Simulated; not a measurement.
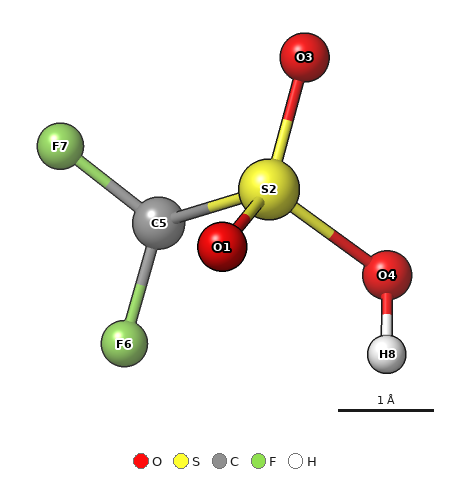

*The structure as given in the input (ball-and-stick view, seen at a tilt; atoms are numbered from 1 in the order of the input).*

Bond lengths as drawn: C–F 1.31 to 1.32 Å, C–S 1.82 Å, H–O 0.97 Å and O–S 1.44 to 1.63 Å.

CHF₂O₃S: single-point calculation

CHF₂O₃S, multiplicity 2, computed with wB97M-V/def2-SVP, UKS.

The geometry was optimised with r2SCAN/def2-SVP.

Input:
```yaml
crystal:
  periodic: [false, false, false]
  atoms:
    - {symbol: O, position_ang: [1.459301, -0.606812, 1.121323]}
    - {symbol: S, position_ang: [0.329002, -0.755937, 0.211075]}
    - {symbol: O, position_ang: [0.211741, -1.810563, -0.768795]}
    - {symbol: O, position_ang: [-1.030783, -0.751148, 1.103465]}
    - {symbol: C, position_ang: [0.051831, 0.810223, -0.672974]}
    - {symbol: F, position_ang: [0.042946, 1.862937, 0.123250]}
    - {symbol: F, position_ang: [0.848970, 0.977414, -1.703802]}
    - {symbol: H, position_ang: [-0.792098, -0.449934, 1.998749]}
basis:
  gaussian: {orbitals: def2-SVP}
magnetization: {spin_polarized: true, initial_magnetization: 1}
hamiltonian: {xc: {name: wB97M-V}}
```

Command:
```bash
dft run input.yaml --threads 8 --pin off --max-ram 17400MiB --events-out events.jsonl --progress --plain --runs-dir runs
```

The program's output:
```
Functional definition: wB97M-V
  name "wB97M-V"
  parameter omega = 0.3/bohr
  parameter cx = 0.15
  parameter cx01 = 1.007
  parameter cx10 = 0.259
  parameter css00 = 0.443
  parameter css04 = -1.437
  parameter css10 = -4.535
  parameter css20 = -3.390
  parameter css43 = 4.278
  parameter cos00 = 1.000
  parameter cos10 = 1.358
  parameter cos20 = 2.924
  parameter cos21 = -8.812
  parameter cos60 = -1.390
  parameter cos61 = 9.142
  parameter b = 6.0
  parameter c = 0.01
  gx(w, u) = 1 - cx + cx01*u + cx10*w
  gss(w, u) = css00 + css04*u^4 + css10*w + css20*w^2 + css43*w^4*u^3
  gos(w, u) = cos00 + cos10*w + (cos20 + cos21*u)*w^2 + (cos60 + cos61*u)*w^6
  exchange = spin_sum(e_x_unif_sr(omega)*gx(b97_w, b97_u_x)) + cx*exact_x_sr(omega) + exact_x_lr(omega)
  correlation = spin_sum(e_c_pw_mod_same_spin*gss(b97_w, b97_u_same))
      + integral(e_c_pw_mod_opposite_spin*gos(b97_w_opposite, b97_u_opposite)) + vv10(b, c)
997 factors; integrals over basis functions are off by at most 1.0e-3 eV
209 factors; integrals over basis functions are off by at most 6.1e-6 eV
mean field evaluation 1: about -23430.7809 eV, gradient 5.5e1 eV
mean field evaluation 2: about -23423.8189 eV, gradient 7.4e1 eV
mean field evaluation 4: about -23441.6845 eV, gradient 2.9e0 eV
mean field evaluation 8: about -23441.8666 eV, gradient 2.2e-1 eV
mean field evaluation 16: about -23441.8678 eV, gradient 1.6e-3 eV
mean field -23441.86779423 eV, -861.4727519692 hartree, gradient 2.2e-5 eV, S^2 0.752441; 0 other end points of the search recorded, 0 dependent functions left out
reference -23441.86781666 eV, -861.4727527934 hartree; 33, 32 occupied and 74, 75 virtual orbitals, 997 factors
Total energy: -23441.86781666 eV, -861.4727527934 hartree
```

Key numbers:

| quantity | value |
| --- | --- |
| outcome | converged |
| total energy | −861.472753 hartree |
| basis functions | 107 |
| ⟨S²⟩ | 0.752 |
| SCF solution under orbital rotations | stable |
| hardware | 8 threads of Arm Neoverse V2, 24 GiB of memory available, shared host |
| wall time | 4.8 s (CPU time 35 s) |
| peak memory | 0.55 GiB |
